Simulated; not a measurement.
# Relaxation around a Cu interstitial in AlN

A Cu interstitial in AlN, a crystal with space group F4̄3m: neutral, in a supercell of 55 atoms whose total spin moment was set to 1 μB. The atoms were relaxed with r²SCAN.

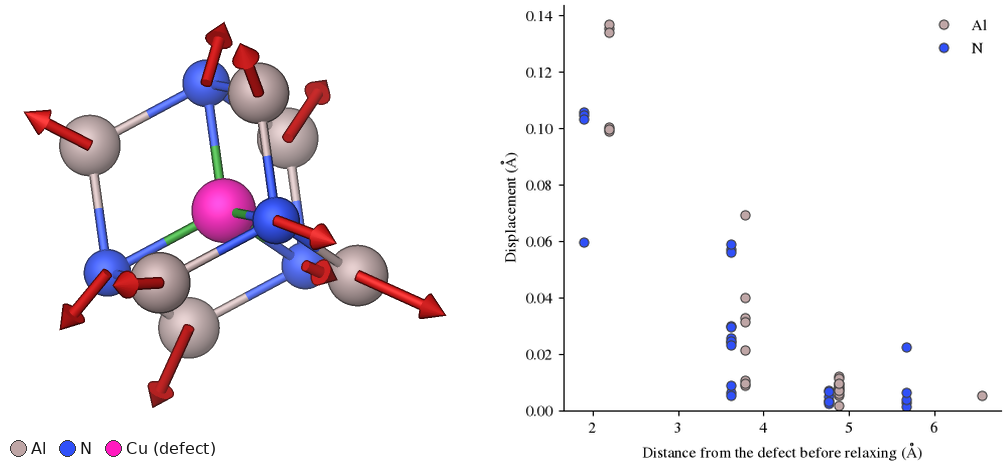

Left: the surroundings of the defect before relaxing, with arrows 11 times as long as the displacements. Right: how far each other atom moves.

The nearest neighbours of the Cu atom are four N. Their distance from it grows from 1.89 to 1.97 Å on average. The largest displacement of another atom is 0.14 Å; beyond 4.6 Å, half the shortest distance between a defect and its periodic image, no atom moves by more than 0.03 Å.

Cost of the run (relaxation of atoms, r2SCAN, spin-polarised, Al27CuN27, 55 atoms, k-mesh 1×1×1, cutoff 500 eV): 3.3 min of wall time on 4 threads of Arm Neoverse V1, shared host.
